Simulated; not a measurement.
# Band structure of ScBr₃ monolayer

ScBr₃ monolayer, a = 6.665 Å in the plane. These bands were taken from a PBE calculation by the program (a plane-wave cutoff of 420 eV and 6 × 6 × 1 k-points). Zero is the top of the valence band.

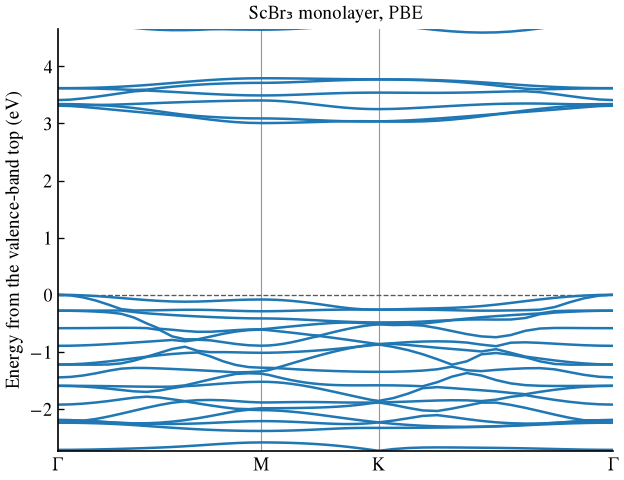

**Where on the path is the highest filled state?** At Γ.

**Where does the lowest empty state lie?** At M.

**Is the gap on this path direct, and how large is it?** Indirect, 3.01 eV; the smallest vertical gap is 3.09 eV.

Gaps from PBE tend to fall short of measured ones, often by a third or more. Spin–orbit coupling isn't included.

Cost of the run (SCF, bands and DOS, PBE-D3(BJ), ScBr3, 8 atoms, k-mesh 6×6×1, cutoff 420 eV): 12 s of wall time on 4 threads of Intel Xeon Platinum 8488C (Sapphire Rapids), shared host.
